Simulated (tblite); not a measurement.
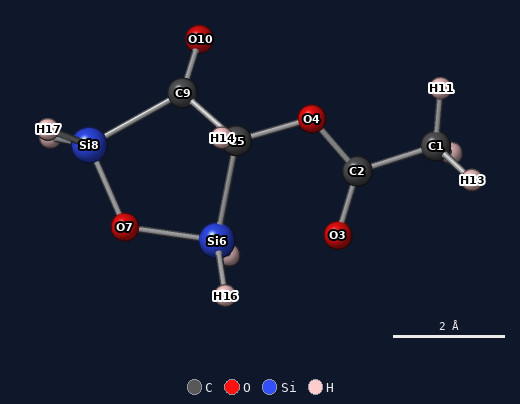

*The structure as given in the input (ball-and-stick view, seen on its broad side; atoms are numbered from 1 in the order of the input).*

Bond lengths as drawn: C–C 1.50 Å, C–H 1.09 Å, C–O 1.21 to 1.43 Å, C–Si 1.93 to 1.94 Å, H–Si 1.45 to 1.46 Å and O–Si 1.62 to 1.68 Å.

# Frequency calculation, with input and output: C4H8O4Si2

C4H8O4Si2, computed with GFN2-xTB harmonic vibrations, gas phase (tblite 0.8.0).

It belongs to a series of runs on one base structure; here: H on C replaced by OCOCH3.

Input:
```
{"job": {"kind": "ir", "xc": "GFN2-xTB", "basis": "xTB"}, "charge": 0, "multiplicity": 1}
C      3.241653    -0.082063    -0.038422
C      1.783788    -0.234841    -0.347604
O      1.344503    -0.267562    -1.488893
O      1.027941    -0.331108     0.707807
C     -0.370572    -0.435036     0.445016
Si    -0.843572    -0.165314    -1.413186
O     -2.480909    -0.025425    -1.050120
Si    -2.989111     0.418298     0.424073
C     -1.227405     0.529841     1.212685
O     -0.803245     1.326728     2.016753
H      3.405309    -0.160677     1.031634
H      3.574264     0.891280    -0.393633
H      3.809870    -0.842285    -0.569052
H     -0.686246    -1.444614     0.727365
H     -0.572729     1.151719    -1.968666
H     -0.835230    -1.387299    -2.193773
H     -3.775067    -0.665347     0.999748
H     -3.612002     1.730023     0.359981
```

The first line tells a small driver script what to run in tblite; the rest is the geometry in Å.

Hardware: 1 CPU thread, shared host.

Run as:
```bash
OMP_NUM_THREADS=1 python <driver script> task.json out
```

The program's output:
```
mode    cm-1     km/mol
  1     -27.3      1.23
  2      67.1      5.00
  3      87.8      1.90
  4     110.1      5.10
  5     146.8     40.58
  6     202.7     10.59
  7     238.6      8.97
  8     266.2      4.69
  9     321.1      8.72
 10     342.0      8.62
 11     369.9     25.24
 12     446.0     10.49
 13     477.3     34.23
 14     508.9     43.92
 15     539.2      9.57
 16     573.4    104.49
 17     591.6     26.15
 18     594.6     83.99
 19     660.4     15.77
 20     677.4     83.09
 21     694.7     49.50
 22     724.6    354.95
 23     761.3    334.01
 24     775.4    100.48
 25     808.4      3.10
 26     834.0    187.17
 27     932.5     27.24
 28     962.7     33.82
 29     982.6    212.85
 30    1008.7     18.41
 31    1015.4     22.15
 32    1029.9     98.09
 33    1082.2      9.53
 34    1230.1     78.21
 35    1306.8    258.34
 36    1366.9     78.75
 37    1430.3     12.12
 38    1439.3      3.91
 39    1655.2    432.26
 40    1738.4    294.29
 41    2305.0    274.90
 42    2339.1     90.26
 43    2343.7    383.44
 44    2385.7    275.95
 45    2912.6     27.17
 46    3029.1      0.42
 47    3041.9      0.59
 48    3069.6      2.52
```

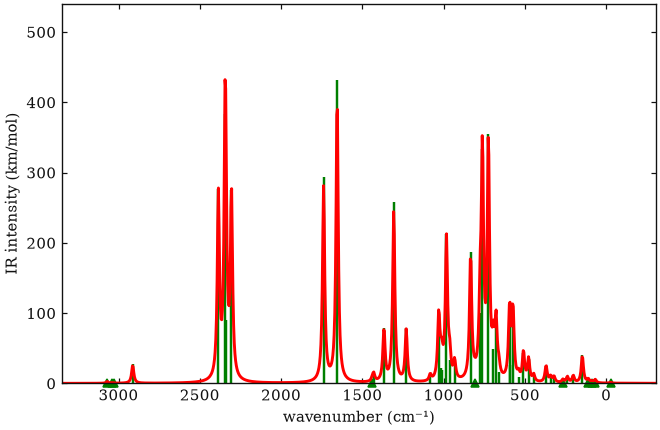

*Harmonic infrared spectrum, unscaled: sticks (degenerate modes added up, dark ones marked on the axis) with a Lorentzian envelope of 16 cm⁻¹ full width, scaled to the tallest stick; imaginary modes are drawn at negative wavenumbers.*

48 modes from 27i to 3070 cm⁻¹, 1 imaginary beyond 8i (27i cm⁻¹): not a clean minimum; so soft a mode can be a shallow saddle, an incomplete relaxation or noise of the force constants. The strongest line is at 1655 cm⁻¹ (432 km/mol).

Key numbers:

| quantity | value |
| --- | --- |
| outcome | converged |
| total energy | −883.5451 eV |
| zero-point energy | 72.0900 kcal/mol |
| wall time | 0.78 s |
| peak memory | 0.18 GiB |

Hardware used: one thread of Intel Xeon 6975P-C. The machine was shared with other jobs.
